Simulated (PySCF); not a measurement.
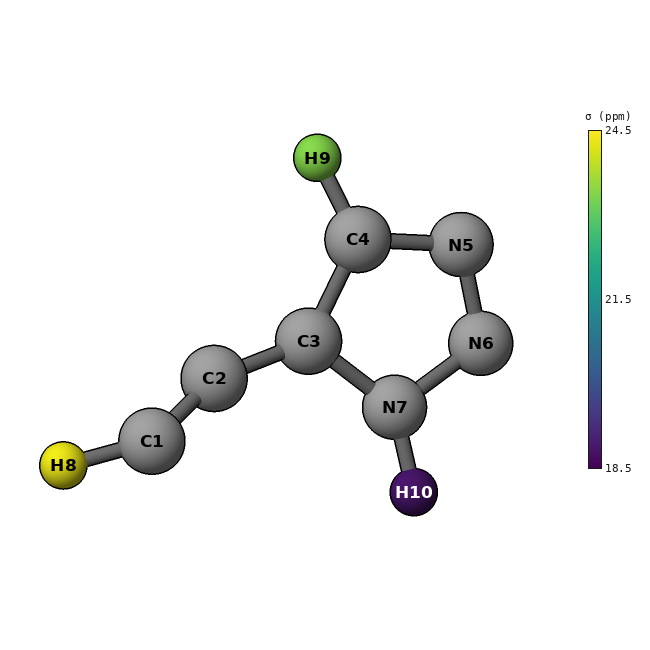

Atoms are coloured by their isotropic NMR shieldings (H only, the others grey). Geometry: a distorted geometry made from a computed GFN2-xTB structure, not a minimum. Level of theory: GIAO PBE0/pcSseg-1 NMR shielding, non-relativistic, gas phase (PySCF 2.14.0).

Give the isotropic NMR shieldings of the H atoms atom by atom.

```csv
atom,σ (ppm)
H8,24.31
H9,23.38
H10,18.85
```

Cost: the PBE0/pcSseg-1 NMR shielding run behind this (10 atoms in its input) took 40 s of wall time on one thread (processor not recorded).
